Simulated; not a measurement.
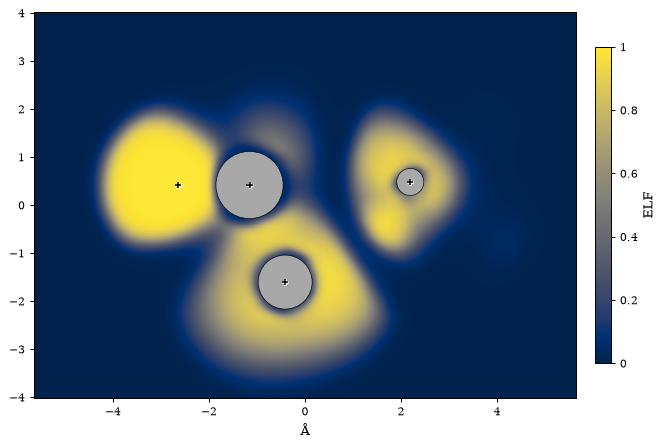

The electron localisation function on a plane through atoms (crosses mark nuclei in the plane; grey discs cover the cores).

Computed with RKS PBE0-D4/def2-TZVPP.

Candidates:
A. BH$_{6}$NSi
B. H$_{5}$NSn
C. H$_{4}$SSi···CH$_{4}$O

Which system is this?

Candidate C: H$_{4}$SSi···CH$_{4}$O on the plane of atoms H5, Si1 and S8, which holds Si, O, H and S. Si–S (2.15 Å): the ELF peaks at about 0.90 between the atoms (a covalent bond).

Cost: 3 timed runs behind this (PBE0-D4/def2-TZVPP) took 2.5 to 5.5 s of wall time each, on 2 to 4 threads of various Arm Neoverse and Intel Xeon processors. Shared hosts; development build.
